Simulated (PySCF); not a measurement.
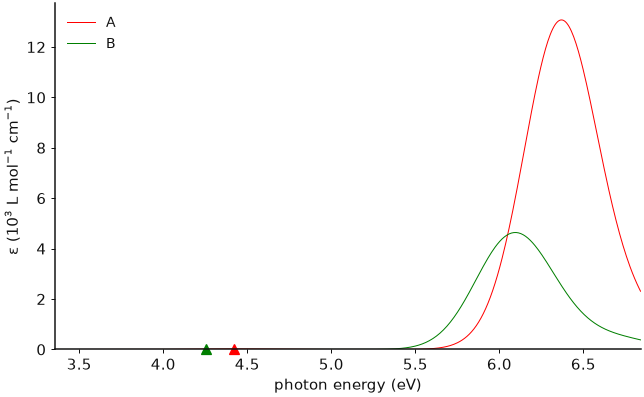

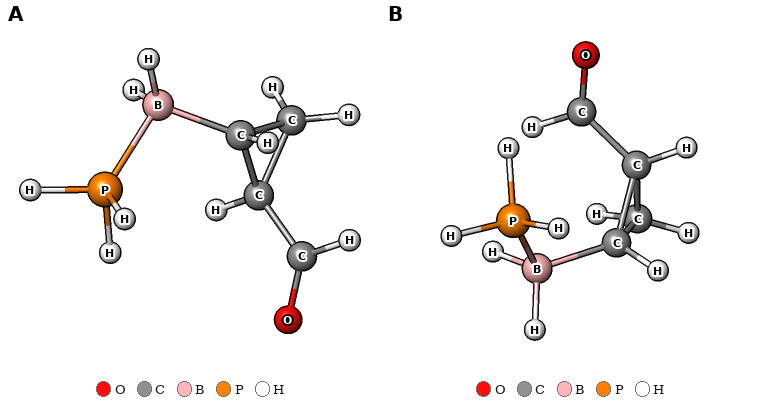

Related molecules: A is C₄H₁₀BOP, SMILES O=C[C@@H]1C[C@H]1[BH2-][PH3+]; B is C₄H₁₀BOP, SMILES O=C[C@@H]1C[C@@H]1[BH2-][PH3+]. Vertical TDDFT absorption, B3LYP/def2-SVPD, PySCF 2.14.0, at a GFN2-xTB geometry (no frequency check); Gaussians of 1/e half-width 0.30 eV, triangles mark S1, and the range ends where the computed states of one molecule run out.

> How does the lowest singlet move?

A: 4.42 eV (f = 0.000, mainly HOMO → LUMO (96 %)); B: 4.26 eV (f = 0.000, mainly HOMO → LUMO (97 %)). From A to B it shifts 0.17 eV to the red.

> And the brightest state of each within the range drawn?

A: S4 at 6.36 eV, f = 0.20; B: S2 at 6.05 eV, f = 0.07.

Caveats, for all or some of the runs: core orbitals are frozen in the response; one conformer of a flexible molecule; the tight-binding geometry is rougher than a DFT one and adds to the error.

Two timed runs behind this (TDDFT B3LYP/def2-SVPD; inputs of 17 atoms) took 1.9 min of wall time each, on one thread of Intel Xeon at 2.5 GHz. The hosts were shared, so the times are rough.
